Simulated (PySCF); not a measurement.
C$_{3}$H$_{9}$Al: geometry relaxation

C$_{3}$H$_{9}$Al, computed with PBE0-D3(BJ)/def2-SVPD geometry optimisation, gas phase (PySCF 2.14.0).

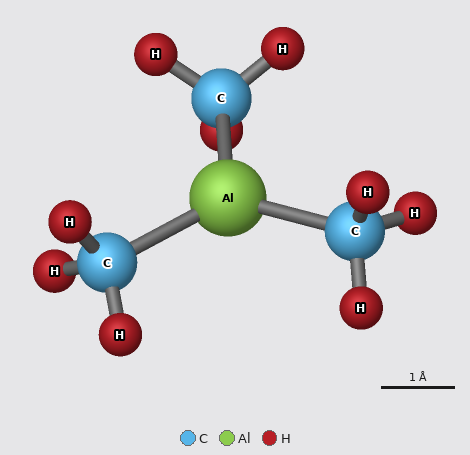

Fig. 1: The input geometry (ball-and-stick view, seen at a tilt). Sticks mark near contacts.

**The input**
```
{"job": {"xc": "PBE0", "basis": "def2-SVPD", "d3": "d3bj", "grid": 2, "kind": "geom"}, "charge": 0, "multiplicity": 1}
C      0.320195    -1.966557     0.158271
Al    -0.004507    -0.004941    -0.006473
C      1.535385     1.261934     0.059756
C     -1.857819     0.701122    -0.221858
H      1.345372    -2.237017    -0.117554
H     -0.347565    -2.559979    -0.475119
H      0.171897    -2.332145     1.179972
H      1.284609     2.194562     0.576443
H      1.886427     1.553009    -0.936197
H      2.401129     0.834412     0.576988
H     -1.883968     1.609485    -0.833821
H     -2.530991    -0.021714    -0.694955
H     -2.320163     0.967829     0.734547
```

The first line tells a small driver script what to run in PySCF; the rest is the geometry in Å.

Run as:
```bash
OMP_NUM_THREADS=1 python <driver script> task.json out
```

**What the program printed**
```
step   0  E = -361.76208047  max force = 0.010823
step   1  E = -361.75877825  max force = 0.009861
step   2  E = -361.76128944  max force = 0.006921
step   3  E = -361.76346518  max force = 0.001004
step   4  E = -361.76347661  max force = 0.000292
optimisation converged
```

**Trajectory as extended XYZ (Å, eV, eV/Å), 5 frames, from step=0 to step=4**
```
13
Properties=species:S:1:pos:R:3:forces:R:3 step=0 energy=-9844.04762
C     0.3202   -1.9666    0.1583   -0.0280   0.5565  -0.1772
Al   -0.0045   -0.0049   -0.0065   -0.0050   0.0160   0.0325
C     1.5354    1.2619    0.0598   -0.4156  -0.3871   0.1169
C    -1.8578    0.7011   -0.2219    0.5227  -0.2287  -0.0776
H     1.3454   -2.2370   -0.1176    0.2265  -0.0071  -0.0415
H    -0.3476   -2.5600   -0.4751   -0.1999  -0.0808  -0.1364
H     0.1719   -2.3321    1.1800   -0.0679  -0.0118   0.2877
H     1.2846    2.1946    0.5764   -0.1235   0.2026   0.0933
H     1.8864    1.5530   -0.9362    0.0193   0.0264  -0.2860
H     2.4011    0.8344    0.5770    0.1632  -0.1415   0.0915
H    -1.8840    1.6095   -0.8338    0.0530   0.2086  -0.1122
H    -2.5310   -0.0217   -0.6950   -0.1072  -0.1984  -0.0783
H    -2.3202    0.9678    0.7346   -0.0375   0.0454   0.2874
13
Properties=species:S:1:pos:R:3:forces:R:3 step=1 energy=-9843.95776
C    -1.0761   -1.6495   -0.0306    0.3686  -0.2723   0.1387
Al    0.0041   -0.0123   -0.0138    0.0234   0.0099  -0.0090
C     1.9467   -0.0969    0.2544   -0.0463   0.5071  -0.0890
C    -0.8631    1.7333   -0.2410   -0.4282  -0.2175   0.0185
H    -0.3310   -2.4377   -0.2539   -0.2080  -0.1034  -0.0041
H    -1.9191   -1.7788   -0.7229    0.0113   0.1996  -0.0825
H    -1.4610   -1.8938    0.9762    0.0196   0.0606   0.0005
H     2.1733    0.8457    0.7896    0.1737  -0.1136   0.0144
H     2.4408    0.0184   -0.7285   -0.0004  -0.0282   0.0097
H     2.4566   -0.9165    0.7739   -0.1708  -0.1471   0.0497
H    -0.3913    2.5564   -0.7929    0.1912  -0.0841  -0.0489
H    -1.8141    1.4832   -0.7495    0.0178   0.2245  -0.0070
H    -1.1633    2.1473    0.7392    0.0482  -0.0355   0.0091
13
Properties=species:S:1:pos:R:3:forces:R:3 step=2 energy=-9844.02609
C    -1.0540   -1.6623   -0.0227    0.2704  -0.2230   0.0638
Al    0.0027   -0.0106   -0.0146   -0.0074  -0.0031  -0.0064
C     1.9429   -0.0726    0.2501    0.0416   0.3559  -0.0234
C    -0.8843    1.7233   -0.2428   -0.3276  -0.1310  -0.0318
H    -0.3485   -2.4800   -0.2588   -0.1231  -0.0550   0.0029
H    -1.9011   -1.7456   -0.7181   -0.0209   0.1424  -0.0343
H    -1.4451   -1.8948    0.9837   -0.0140   0.0462  -0.0006
H     2.2123    0.8468    0.8022    0.1027  -0.0705  -0.0032
H     2.4451    0.0266   -0.7300    0.0041  -0.0314   0.0166
H     2.4083   -0.9225    0.7663   -0.1222  -0.1068   0.0063
H    -0.3689    2.5244   -0.7907    0.1439  -0.0532  -0.0008
H    -1.8382    1.5233   -0.7637    0.0105   0.1338   0.0075
H    -1.1686    2.1427    0.7392    0.0420  -0.0043   0.0035
13
Properties=species:S:1:pos:R:3:forces:R:3 step=3 energy=-9844.08530
C    -1.0110   -1.6941   -0.0111    0.0516  -0.0110  -0.0276
Al    0.0006   -0.0110   -0.0176   -0.0017   0.0019   0.0054
C     1.9458   -0.0177    0.2456    0.0027   0.0284   0.0165
C    -0.9337    1.7002   -0.2507   -0.0354  -0.0332  -0.0297
H    -0.3900   -2.5676   -0.2669   -0.0004   0.0104  -0.0052
H    -1.8695   -1.6757   -0.7011   -0.0171  -0.0011   0.0151
H    -1.4219   -1.8933    0.9940   -0.0249   0.0153   0.0115
H     2.2954    0.8517    0.8262   -0.0163  -0.0043   0.0068
H     2.4632    0.0462   -0.7280    0.0023  -0.0216  -0.0136
H     2.3167   -0.9275    0.7426    0.0027  -0.0066  -0.0110
H    -0.3235    2.4531   -0.7745    0.0122   0.0080   0.0162
H    -1.8877    1.6026   -0.7931    0.0096  -0.0065   0.0016
H    -1.1820    2.1317    0.7348    0.0146   0.0202   0.0140
13
Properties=species:S:1:pos:R:3:forces:R:3 step=4 energy=-9844.08561
C    -1.0083   -1.6942   -0.0116    0.0132  -0.0058  -0.0150
Al    0.0005   -0.0108   -0.0182    0.0001   0.0015   0.0031
C     1.9451   -0.0164    0.2455    0.0073   0.0075   0.0037
C    -0.9354    1.6987   -0.2512   -0.0133  -0.0073  -0.0056
H    -0.3888   -2.5684   -0.2678   -0.0011   0.0035   0.0003
H    -1.8690   -1.6746   -0.6991   -0.0076  -0.0039   0.0069
H    -1.4210   -1.8900    0.9940   -0.0065   0.0072   0.0024
H     2.2943    0.8518    0.8279   -0.0062  -0.0013   0.0014
H     2.4627    0.0447   -0.7285   -0.0013  -0.0071  -0.0010
H     2.3140   -0.9279    0.7410    0.0023  -0.0017  -0.0031
H    -0.3219    2.4511   -0.7722    0.0035   0.0037   0.0053
H    -1.8887    1.6029   -0.7944    0.0036  -0.0022   0.0011
H    -1.1812    2.1319    0.7348    0.0060   0.0062   0.0006
```

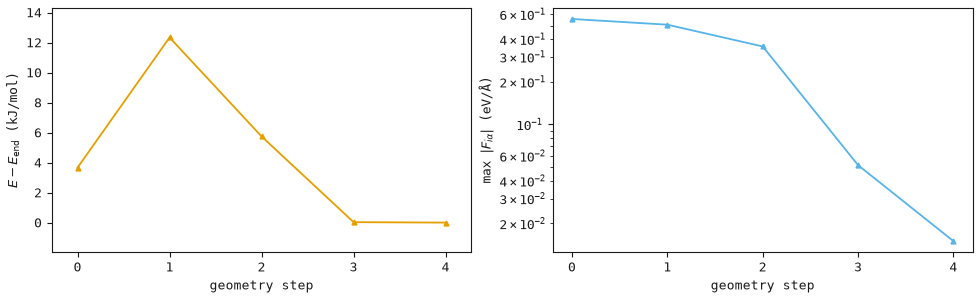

Fig. 2: Progress of the relaxation, step by step (steps are counted from 0).

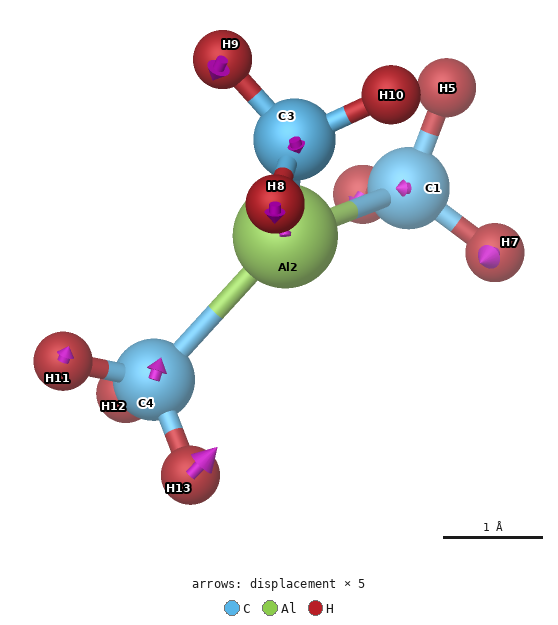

Fig. 3: The starting structure with the displacements as pink arrows, magnified 5 times (ball-and-stick view, seen at a tilt). The two geometries are laid on each other by the best rigid fit. The energy falls by 3.67 kJ/mol in 4 geometry steps. The largest force component goes from 0.56 to 0.015 eV/Å. The atom that moves furthest after the best rigid fit is H13 (0.081 Å). Largest moves by element: H 0.081 Å, C 0.048 Å, Al 0.016 Å. Distances before and after: Al2–C3 1.995 → 1.962 Å, Al2–C4 1.995 → 1.963 Å, C1–H5 1.096 → 1.102 Å. Among the angles that change: Al2–C1–H7 112.5° → 110.3°. (Atoms are counted from 1 in the order of the input.)

**Results in brief**

| quantity | value |
| --- | --- |
| outcome | converged |
| total energy | −361.763477 hartree |
| dipole moment | 0.01 D |
| point group | C1 |
| hardware | 1 CPU thread, shared host |
| wall time | 45 s |
| peak memory | 0.6 GiB |

Hardware used: one thread of Arm Neoverse V2. The machine was shared with other jobs.
